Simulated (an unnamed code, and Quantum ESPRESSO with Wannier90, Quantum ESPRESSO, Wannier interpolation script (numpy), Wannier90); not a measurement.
**free-standing square Cr monolayer, spacing 3.072 A in the unnamed code and in Quantum ESPRESSO with Wannier90**

Aim: run one cell of free-standing square Cr monolayer, spacing 3.072 A through two programs and see how far the Hall conductivities agree.

Method: PBE, plane waves, spinors with spin–orbit coupling; Wannier interpolation on the unnamed code's states, and Quantum ESPRESSO with Wannier90.

## (1) Set-up

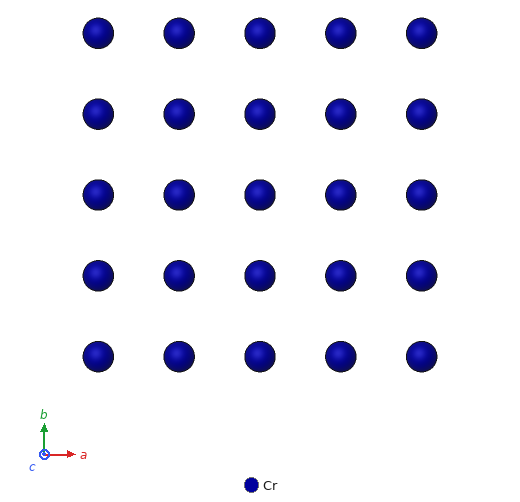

The cell as given, from above (chromium blue). 4×4×1 cells are drawn. Some periodic images of atoms are drawn too.

The cell holds 1 atom: 1 Cr. Cell: a = 3.072 Å, b = 3.072 Å, c = 14.000 Å, α = 90.0°, β = 90.0°, γ = 90.0°. model lattice. Vacuum lies along c.

As a file:

```cif
data_structure
_symmetry_space_group_name_H-M 'P 1'
_symmetry_Int_Tables_number 1
_cell_length_a 3.0720
_cell_length_b 3.0720
_cell_length_c 14.0000
_cell_angle_alpha 90.000
_cell_angle_beta 90.000
_cell_angle_gamma 90.000
_cell_volume 132.12
loop_
_atom_site_label
_atom_site_type_symbol
_atom_site_fract_x
_atom_site_fract_y
_atom_site_fract_z
_atom_site_occupancy
Cr1 Cr 0.00000 0.00000 0.50000 1
```

 

## (2) Self-consistent run, the unnamed code

Without spin–orbit coupling the anomalous Hall conductivity of a collinear magnet vanishes, so the run uses two-component states. It also sets the energy scale for the windows of the Wannier step. With the coupling on, the direction of the moments lowers the symmetry and decides which components may be finite. A path through the zone is solved too, as a test for the model.

Starting order: parallel moments, majority spin along (0.00, 0.00, 1.00).

Input file input.yaml:

```yaml
crystal:
  lattice:
    - [3.072, 0.0, 0.0]
    - [0.0, 3.072, 0.0]
    - [0.0, 0.0, 14.0]
  atoms:
    - { symbol: Cr, position: [0.0, 0.0, 0.5], spin: 2.5, spin_axis: [0.0, 0.0, 1.0] }
kpoints:
  mp_grid: { grid: [7, 7, 1] }
  band_path:
    path: [[0.0, 0.0, 0.0], [0.0, 0.5, 0.0], [0.5, 0.5, 0.0], [0.0, 0.0, 0.0]]
    npoints: 15
scf:
  occupations: { method: fermi_dirac, width: 0.05 }
  n_extra_bands: 14
  max_iter: 120
hamiltonian:
  xc: pbe
  pseudopotentials: { kind: nc_fr }
magnetization:
  noncollinear: true
  spin_orbit: true
basis:
  ecutwfc: 1020.0
  xc_grid: 2
output:
  write_bands: true
  eigenvalues: true
checkpoint:
  write: ck
```

Run with:

```bash
$ dft run input.yaml --threads 2 --pin off --max-ram 6144MiB --backend cpu --events-out ev --progress --plain --runs-dir out
```

Numbers of over 12 decimals in the logs are rounded to 6 here.

What it wrote:

```text
Warning: basis.ecutwfc = 1020 eV is below the records' recommended 1278.935154 eV, and the density's cutoff is lower with it unless basis.ecutrho_ratio is high enough to keep the records' density cutoff: compare with a run at a higher cutoff
scf.n_extra_bands = 14 over 14 filled bands (N_el = 14.0): the run solves 28 bands
Engine: dft, aarch64-unknown-linux-gnu
Pseudopotentials: kind: nc_fr
[...]
k-point 0: bands = [... 10 lower, -3.5193, -2.7682, -2.0090, -1.9725, -1.7508, -1.2598, -0.0330, 0.0343, ... 10 higher]
  k-point 1: bands = [... 10 lower, -3.3962, -2.6913, -2.3798, -1.9744, -1.8678, -0.6640, 0.1128, 0.1397, ... 10 higher]
  k-point 2: bands = [... 10 lower, -2.8336, -2.7428, -2.5005, -2.1132, -1.9377, 0.3163, 0.3337, 0.4797, ... 10 higher]
  k-point 9: bands = [... 10 lower, -2.7427, -2.1260, -1.4893, -0.6000, 0.6940, 1.0312, 1.1407, 1.8930, ... 10 higher]
[key lines of the parts left out:]
SCF converged after 13 iterations
Magnetization: |M| = 5.0671 μB,  M = (+0.0000, -0.0000, +5.0671) μB
Free energy (F): -2418.915305 eV
Fermi energy:    -1.544959 eV
```

The job ended after 96 s (2 threads of Arm Neoverse N1, shared host; peak memory 0.98 GiB; 3.2 min of CPU time).

This step gave:

- Fermi energy: -1.545 eV
- magnetization: 5.067 μB

The run ends ferromagnetic, in the typed pattern.

The cutoff lies under the one recommended for these potentials, to save time; total energies need not be converged at it.

## (3) The Wannier set

Hall sums need up to millions of k-points, far too many to solve directly. Wannier functions carry the Hamiltonian from a coarse mesh to any point. States in the frozen window are kept exactly on the mesh, and the wide outer window gives the s and p orbitals states to project on.

Trial orbitals: Cr 4s, Cr 4p and Cr 3d (18 spinor functions). The windows are counted from the Fermi energy of the run before: outer to 38.0 eV above it, frozen to 3.0 eV.

input.yaml, the sections that differ from step 2:

```yaml
kpoints:
  mp_grid: { grid: [7, 7, 1] }
checkpoint:
  read: ck
  post_process_only: true
output:
  wannier:
    kmesh: [5, 5, 1]
    projections:
      - { species: Cr, l: s, shell: 4 }
      - { species: Cr, l: p, shell: 4 }
      - { species: Cr, l: d, shell: 3 }
    seedname: w
    disentanglement: { window: [-5.98, 36.46], frozen_window: [-5.98, 1.46] }
# crystal, scf, hamiltonian, magnetization, basis: as in step 2
```

What it wrote:

```text
[...]
Cr: the file doesn't list 4p, so it is added from the neutral free atom
[...]
Crystal: 1 atoms, lattice volume = 132.121 Å³
Basis set: ecut = 1020 eV, 9697 PW (Γ), exchange–correlation on 64×64×300 points (8 copies of the dense FFT grid, shifted against one another)
Bands: 28, of which v1, the nominal top of the filled ones, is band 14 counted from 1 (13 counted from 0)
[...]
--- Band table (eV; the first three rows and the last of 10) ---
  k-point 0: bands = [... 10 lower, -3.5193, -2.7682, -2.0090, -1.9725, -1.7508, -1.2598, -0.0330, 0.0343, ... 10 higher]
  k-point 1: bands = [... 10 lower, -3.3962, -2.6913, -2.3798, -1.9744, -1.8678, -0.6640, 0.1128, 0.1397, ... 10 higher]
  k-point 2: bands = [... 10 lower, -2.8336, -2.7428, -2.5005, -2.1132, -1.9377, 0.3163, 0.3337, 0.4797, ... 10 higher]
  k-point 9: bands = [... 10 lower, -2.7427, -2.1260, -1.4893, -0.6000, 0.6940, 1.0312, 1.1407, 1.8930, ... 10 higher]
[key lines of the parts left out:]
Magnetization: |M| = 5.0671 μB,  M = (-0.0000, -0.0000, +5.0671) μB
Free energy (F): -2418.915305 eV
Fermi energy:    -1.544959 eV
```

The job ended after 12 min (2 threads; peak memory 2.6 GiB; 24 min of CPU time).

The run warns that some states missed the solver's threshold; the test on the path below shows whether that reached the model.

The run wrote the overlaps, projections and energies for the next step.

## (4) Sums over the zone

The Berry curvature peaks sharply where spin–orbit coupling splits states near the Fermi energy, so the sum is repeated on finer meshes, and a temperature smooths the occupation step.

A script picks the subspace from the projections, lowers the spread by a short descent, and takes spin and orbital operators from the orthonormalised projections. Pairs of states closer than 0.02 eV are damped in the spin and orbital sums (the key broadening serves the optics alone). Meshes are rounded to multiples of the Wannier mesh, and the results are averaged over the point group, which imposes its zeros and equalities. The tops of the windows are set anew from the energies on the Wannier mesh. The cell holds 14.0 Å along the normal, vacuum included. Logs give S/cm of that cell; tables and results give the sheet's conductance, and components with a current or field along the normal have no meaning. The axis is that of the majority spin, which the programs print as a positive magnetization.

Input file berry.in:

```
seed = w
model = projections
fermi_energy = -1.54496
temperature = 300
threads = 2
electrons = 6
moments = -0.000 -0.000 3.878
meshes = 55 55 1  115 115 1  170 170 1
reduce_mesh = true
outer_window = -5.98 36.28
frozen_window = -5.98 1.46
subspace_iterations = 15
spread_steps = 150
start = atomic
broadening = 0.1
plane = -0.5 -0.5 -0.0  1 0 0  0 1 0
plane_points = 61
node_window = 0.2
node_mesh = 14
tight_binding_limit = true
bands_file = bands.tsv
path = 0 0 0  0 0.5 0  0.5 0.5 0  0 0 0
check_window = 1.5
```

Run with:

```bash
$ python berry.py berry.in
```

What it wrote:

```text
Wannier interpolation of Berry-phase quantities

 bands 171, functions 18, k-points 25 (5 5 1), neighbours 6
 states in the outer window: 127 to 162; frozen: 9 to 11
 subspace: Omega_I = 16.8640 A^2 after 15 iterations; least singular value of the projections 1.17e-01; spread descent 150 steps; share on the trial orbitals 0.9493
 total spread 21.8823 A^2
   n      centre (A)                     spread (A^2)
   1    0.0087   -0.0039    6.0736     1.8587
   2   -0.5517    0.5542    6.9460     1.1814
   3    0.0049   -0.0008    7.9282     1.8627
   4    0.0061    0.0005    8.0891     1.7195
   5   -0.4894   -0.4749    6.9978     1.1758
   6    0.5532    0.5502    6.9355     1.1808
[...]
sums are averaged over 16 operations of the point group (8 with time reversal)
 Fermi level of the model for 6 electrons at 300 K: -1.7047 eV (-160 meV from the typed one)

 bands on the path within 1.5 eV of the Fermi level: miss against the run's own, r.m.s. 34.1 meV, largest 239 meV (513 levels)
 model ready after 9 s

 anomalous Hall conductivity at the Fermi level (S/cm)
   mesh            T = 0: yz          zx          xy    |  T: yz          zx          xy       seconds   points summed
   55   55    1          0.0         0.0       -22.9  |         0.0         0.0       -23.0       1.6      3025
  115  115    1          0.0         0.0       -23.0  |         0.0         0.0       -23.0       1.1      1950
  170  170    1          0.0         0.0       -22.7  |         0.0         0.0       -23.0       2.2      4275
 mesh 55 55 1: spin Hall z:xy x:yz y:zx      11.3       0.5       0.9; orbital     -29.5      15.9     -85.6; Nernst   0.000   0.000  -0.033
 mesh 115 115 1: spin Hall z:xy x:yz y:zx      11.3       0.5       0.9; orbital     -29.4      15.9     -85.5; Nernst   0.000   0.000  -0.034
 mesh 170 170 1: spin Hall z:xy x:yz y:zx      11.3       0.5       0.9; orbital     -29.3      15.9     -85.5; Nernst   0.000   0.000  -0.034
 without the off-diagonal position elements, mesh 115 115 1, at T:         0.0         0.0       -24.0
 largest part removed by the averaging on the shifted mesh 55 55 1 (noise of model and mesh): ahc 0, shc 0, ohc 1

 at the Fermi level, T = 300 K: states below 6.000, density of states 0.723 /eV a cell
 anomalous Nernst conductivity yz zx xy (A/(m K)):     0.000     0.000    -0.034
 plasma energies xx yy zz (eV):    3.160    3.160    0.000
 spin moment of the model (muB):    0.000    0.000    5.040
 orbital moment about the atoms (muB):   0.0000   0.0000  -0.0173
 spin Hall conductivity ((hbar/e) S/cm); rows current, columns field
   x         0.0        0.0        0.0
             0.0        0.0        0.5
             0.0       -0.9        0.0
   y         0.0        0.0       -0.5
             0.0        0.0        0.0
             0.9        0.0        0.0
   z         0.0       11.3        0.0
           -11.3        0.0        0.0
             0.0        0.0        0.0
 orbital (atom-centred) Hall conductivity ((hbar/e) S/cm); rows current, columns field
   x         0.0        0.0        0.0
             0.0        0.0       15.9
             0.0       85.5        0.0
   y         0.0        0.0      -15.9
             0.0        0.0        0.0
           -85.5        0.0        0.0
   z         0.0      -29.3        0.0
            29.3        0.0        0.0
             0.0        0.0        0.0
[...]
curvature map on 61 x 61 points: largest |Omega| x y z (A^2)        0.0        0.0        2.6

 touching points of neighbouring bands within 0.2 eV: 0 found (1 s; the search isn't exhaustive)
    k (fractional)              lower band  E-EF (eV)  Chern number

 done after 16 s
```

It took 17 s on 2 threads; peak memory 0.37 GiB; 22 s of CPU time.

Counting electrons on the dense mesh moves the Fermi energy by -160 meV from the typed one; the mesh and smearing of the self-consistent run and the miss of the model all enter. All sums of the script use the moved value.

The model follows the run's bands within 1.5 eV of the Fermi energy to 34 meV r.m.s. and 239 meV at worst, inside the 50 and 400 meV that were set as limits.

On the meshes from coarse to fine the Hall conductance at 300 K reads -0.083, -0.083 and -0.083 e²/h. The value is small.

On the meshes from coarse to fine the spin Hall component z:xy at 300 K reads 0.041, 0.041 and 0.041 (hbar/e) e²/h. The value is small.

T = 300 K, mesh [170, 170, 1]. Anomalous Hall conductivity, xy against shift of the Fermi energy, zero at the neutral filling:

```
shift of the Fermi energy (eV)  anomalous Hall conductivity, xy (e²/h)
                          -1.4                                   0.908
                          -1.2                                   0.365
                          -1.0                                   0.404
                          -0.8                                   0.018
                          -0.6                                  -0.512
                          -0.4                                  -0.592
                          -0.2                                  -0.193
                           0.0                                 -0.0830
                           0.2                                  -0.059
                           0.4                                  -0.043
                           0.6                                   -0.04
                           0.8                                  -0.037
                           1.0                                  -0.037
                           1.2                                 -0.0430
                           1.4                                  -0.277
```

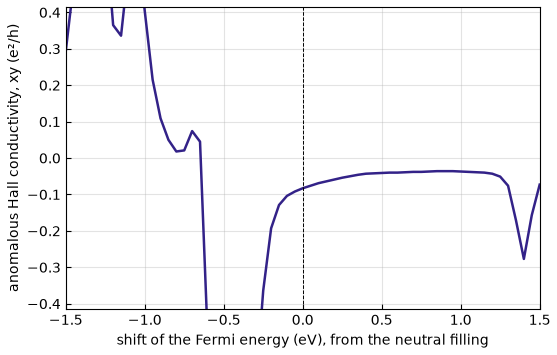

Anomalous Hall conductivity, xy, plotted against shift of the Fermi energy.

T = 300 K, mesh [170, 170, 1]. The spin Hall conductivity, z:xy by shift of the Fermi energy, zero at the neutral filling:

```
shift of the Fermi energy (eV)  spin Hall conductivity, z:xy ((hbar/e) e²/h)
                         -1.50                                        -0.145
                         -1.25                                        -0.302
                         -1.00                                        -0.172
                         -0.75                                        -0.005
                         -0.50                                         0.381
                         -0.25                                         0.128
                          0.00                                        0.0410
                          0.25                                         0.026
                          0.50                                         0.018
                          0.75                                         0.014
                          1.00                                         0.009
                          1.25                                        -0.002
                          1.50                                        -0.014
```

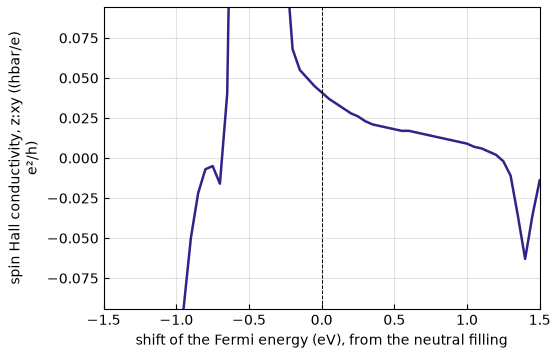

Spin Hall conductivity, z:xy, plotted against shift of the Fermi energy.

## (5) SCF on spinors, Quantum ESPRESSO

The second program starts from the same cell and the same pattern of moments (typed as fractions of the valence charge, somewhat larger).

Starting order: parallel moments, majority spin along (0.00, 0.00, 1.00).

Input file scf.in:

```
&control
  calculation = 'scf', prefix = 'w', outdir = './tmp', pseudo_dir = './pseudo'
/
&system
  ibrav = 0, nat = 1, ntyp = 1
  ecutwfc = 80
  occupations = 'smearing', smearing = 'mv', degauss = 0.009996
  nbnd = 29
  noncolin = .true., lspinorb = .true.
  starting_magnetization(1) = 0.268, angle1(1) = 0.0000, angle2(1) = 0.0000
/
&electrons
  conv_thr = 1e-09, mixing_beta = 0.4, mixing_mode = 'local-TF', electron_maxstep = 100
/
CELL_PARAMETERS angstrom
 3.07200000 0.00000000 0.00000000
 0.00000000 3.07200000 0.00000000
 0.00000000 0.00000000 14.00000000
ATOMIC_SPECIES
 Cr 1.0 Cr.upf
ATOMIC_POSITIONS crystal
 Cr 0.00000000 0.00000000 0.50000000
K_POINTS automatic
 7 7 1 0 0 0
```

Run with:

```bash
$ OMP_NUM_THREADS=1 mpirun -n 2 pw.x -nk 2 -in scf.in > scf.out
```

What it wrote:

```text
[excerpt: banner, timings and solver notes left out]
Program PWSCF v.7.5 starts
     bravais-lattice index     =            0
     lattice parameter (alat)  =       5.8052  a.u.
     unit-cell volume          =     891.5938 (a.u.)^3
     number of atoms/cell      =            1
     number of atomic types    =            1
     number of electrons       =        14.00
     number of Kohn-Sham states=           29
[...]
Called by *egterg:
     Called by h_psi:
     General routines
     Parallel routines
=------------------------------------------------------------------------------=
   JOB DONE.
=------------------------------------------------------------------------------=
=------------------------------------------------------------------------------=
   JOB DONE.
=------------------------------------------------------------------------------=
[key lines of the parts left out:]
total magnetization       =    -0.00     0.00     5.07 Bohr mag/cell
!    total energy              =    -177.78952730 Ry
the Fermi energy is    -1.5233 ev
convergence has been achieved in  14 iterations
```

Hardware: 2 MPI ranks.

This step gave:

- Fermi energy: -1.523 eV
- magnetization: 0, 0, 5.07 μB
- absolute magnetization: 5.07 μB

The run ends ferromagnetic, in the typed pattern.

## (6) States on the Wannier mesh

This interface needs every point of a uniform mesh, without symmetry, and many empty states for the outer window.

Input file nscf.in:

```
&control
  calculation = 'nscf', prefix = 'w', outdir = './tmp', pseudo_dir = './pseudo', verbosity = 'low'
/
&system
  ibrav = 0, nat = 1, ntyp = 1
  ecutwfc = 80
  occupations = 'smearing', smearing = 'mv', degauss = 0.009996
  nbnd = 89
  noncolin = .true., lspinorb = .true.
  starting_magnetization(1) = 0.268, angle1(1) = 0.0000, angle2(1) = 0.0000
  nosym = .true., noinv = .true.
/
&electrons
  conv_thr = 1e-09, mixing_beta = 0.4, mixing_mode = 'local-TF', electron_maxstep = 100, diago_full_acc = .true.
/
CELL_PARAMETERS angstrom
 3.07200000 0.00000000 0.00000000
 0.00000000 3.07200000 0.00000000
 0.00000000 0.00000000 14.00000000
ATOMIC_SPECIES
 Cr 1.0 Cr.upf
ATOMIC_POSITIONS crystal
 Cr 0.00000000 0.00000000 0.50000000
K_POINTS crystal
25
 0.0000000000 0.0000000000 0.0000000000 0.04000000
 0.0000000000 0.2000000000 0.0000000000 0.04000000
 0.0000000000 0.4000000000 0.0000000000 0.04000000
 ... (the rest of the uniform mesh)
```

Run with:

```bash
$ OMP_NUM_THREADS=1 mpirun -n 2 pw.x -nk 2 -in nscf.in > nscf.out
```

What it wrote:

```text
[excerpt: banner, timings and solver notes left out]
[banner, memory and clock lines left out]
     bravais-lattice index     =            0
     lattice parameter (alat)  =       5.8052  a.u.
     unit-cell volume          =     891.5938 (a.u.)^3
     number of atoms/cell      =            1
     number of atomic types    =            1
     number of electrons       =        14.00
     number of Kohn-Sham states=           89
     kinetic-energy cutoff     =      80.0000  Ry
     charge density cutoff     =     320.0000  Ry
[...]
15.8235  17.2056  17.3293  17.4003  17.4682  17.6491  17.7848  17.8570
    17.8867  18.2953  18.4348  19.0951  19.7263  19.7281  20.1825  20.1909
    20.4824  20.5877  20.9348  21.7110  21.9362  22.0401  22.1940  22.4638
    22.5608  22.6973  22.7611  22.8106  22.8860  23.0065  23.1982  23.3217
    23.4797
     the Fermi energy is    -1.5499 ev
     (compare with:    -1.5233 eV, computed in scf)
     XML data file, pseudopotentials, collected wavefunctions
```

Hardware: 2 MPI ranks.

## (7) The interface to Wannier90

Overlaps between neighbouring points give spreads and the position operator; the spin matrices serve the spin current.

Input file pw2wan.in:

```
&inputpp
  outdir = './tmp', prefix = 'w', seedname = 'w'
  write_mmn = .true., write_amn = .true., write_spn = .true., spn_formatted = .true.
/
```

Run with:

```bash
$ OMP_NUM_THREADS=1 mpirun -n 2 pw2wannier90.x -in pw2wan.in > pw2wannier90.out
```

What it wrote:

```text
[excerpt: banner, timings and solver notes left out]
[banner, memory and clock lines left out]
     Reading nscf_save data
     ./tmp/w.save/
     IMPORTANT: XC functional enforced from input :
     Exchange-correlation= PBE
                           (   1   4   3   4   0   0   0)
     Any further DFT definition will be discarded
     Please, verify this is what you really want
     Reading collected, re-writing distributed wavefunctions
      Spin CASE ( non-collinear )
  Wannier mode is: standalone
  -----------------
  *** Reading nnkp
  -----------------
[...]
0.000000    0.000000    2.278646  1  1  1    1.000000
[... cut ...]
  *** Compute  A projections
  Number of local k points =       25
  AMN calculated
  ---------------
  *** Compute  M
  ---------------
  Number of local k points =       25
  MMN calculated
  ------------------
  *** Compute  Spin
  ------------------
  Number of local k points =       25
  SPIN calculated
  *** Orbital terms are not computed
  *** SHC terms are not computed
  ----------------
  *** Write bands
  ----------------
  *** Plot info is not printed
  *** Parity info is not printed
  ------------
  *** Stop pp
  ------------
     Internal routines:
     Internal routines:
```

(Continued in part 2 of 2.)

[Logs and program files are shortened in this print: banners, set-up blocks, solver, clock and traceback lines can be left out without a mark of their own.]

[Logs are printed without paths, hosts, clocks, repeated set-up lines and the standing remarks that a program may print on its own settings, such as how far it seeks lower states.]

[Hosts, paths, dates, database ids (printed as entryN), source tags and the programs' standing remarks are cut or masked in the printed files.]

[Where a cell is said to come from a database of computed structures, the database is the Materials Project.]

[Lattice constants of own cells that a recipe calls measured were typed without a cited source.]
